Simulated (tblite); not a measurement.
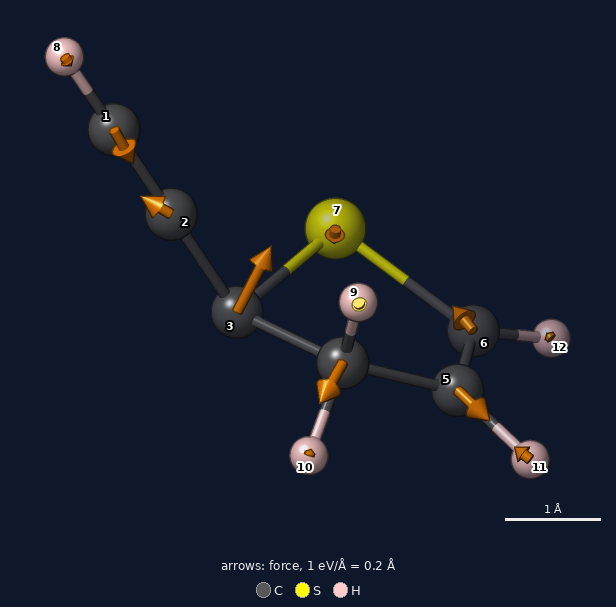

Starting geometry of C₆H₅S (multiplicity 2) with the computed forces as orange arrows. Style: ball-and-stick. Shown from a free direction.

Computed with GFN2-xTB geometry optimisation, gas phase (tblite 0.8.0). 

Question: What follows when this structure is relaxed?

Answer: It isn't relaxed: the largest force vector, on a C atom, is 4.07 eV/Å. The final displacements follow the starting forces only in part (cosine between the two patterns 0.37). The energy falls by 1.323 eV in 62 geometry steps. The atom that moves furthest after the best rigid fit is a C atom (0.85 Å). By element the largest moves are C 0.85 Å, H 0.64 Å, S 0.15 Å. Some distances before and after: C–S 1.847 → 1.742 Å, C–C 1.451 → 1.366 Å, C–S 1.821 → 1.748 Å, C–H 1.122 → 1.077 Å. Bond angles that change, for instance: C–C–C 107.8° → 125.0°, C–C–S 106.3° → 122.3°, C–C–S 98.2° → 112.7°.

The GFN2-xTB geometry optimisation behind this (12 atoms in its input) needed 0.34 s (wall time) on one thread of Arm Neoverse V1, with a peak memory of 0.18 GiB. The host was shared with other jobs.
